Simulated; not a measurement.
Input

```
crystal:
  periodic: [false, false, false]
  atoms:
    - { symbol: Si, position_ang: [-0.5025, -0.4537, -0.4336] }
    - { symbol: "N", position_ang: [0.5672, -0.3881, 1.3987] }
    - { symbol: H, position_ang: [-0.1765, -1.6981, -1.1073] }
    - { symbol: H, position_ang: [-1.7531, -0.7115, 0.3103] }
    - { symbol: "N", position_ang: [-0.8374, 1.111, -1.0228] }
    - { symbol: H, position_ang: [1.744, -0.1529, 0.8216] }
    - { symbol: Br, position_ang: [2.0471, 0.1225, -1.1277] }
    - { symbol: H, position_ang: [0.3236, 0.3937, 1.9871] }
    - { symbol: H, position_ang: [0.589, -1.2432, 1.932] }
    - { symbol: H, position_ang: [-0.2105, 1.6047, -1.6366] }
    - { symbol: H, position_ang: [-1.7908, 1.4155, -1.1215] }
magnetization:
  spin_polarized: true
basis:
  gaussian: { orbitals: def2-SVP }
hamiltonian:
  xc: pbe
  dispersion: d4
relax:
  f_tol: 0.15
  max_steps: 25
  restrain:
    - { distance: [0, 6], at: 3.61, k: 30.0 }
    - { distance: [5, 1], at: 2.32, k: 30.0 }
    - { distance: [0, 1], at: 1.82, k: 30.0 }
    - { distance: [5, 6], at: 1.51, k: 30.0 }
output:
  orbitals: {}
```

Command:

```sh
dft run input.yaml --threads 4 --pin off --max-ram 5120MiB --backend cpu --events-out ev --progress --plain --runs-dir out
```

The fields are those of the run's last geometry, not of the input's.

Not at a stationary point (largest force 0.8 eV/Å).

The calculation used an electronic-structure code, UKS PBE-D4/def2-SVP.

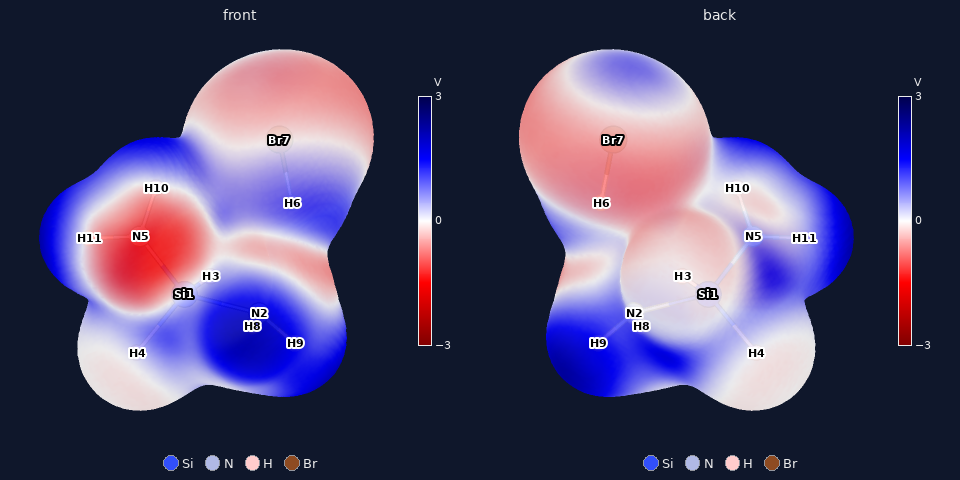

H₆N₂Si···HBr. The molecular electrostatic potential painted on the density surface at 0.004 e/bohr³, seen from the front and from behind; the colour scale runs from red (negative) to blue (positive).

### Where is the surface potential most negative and most positive?

The most negative region (about −1.4 V) lies over N5, the most positive (about +2.1 V) over H8, H9 and H11. Br7 shows a σ-hole: about +0.8 V at the tip opposite its bond, against about −0.4 V on its flanks. N5 is a likely acceptor of a hydrogen bond.

Cost: the PBE-D4/def2-SVP relaxation behind this (11 atoms in its input) needed 39 s of wall time on 4 threads of Arm Neoverse N1, with a peak memory of 0.2 GiB. The host was shared, so the time is rough. The program was a development build.
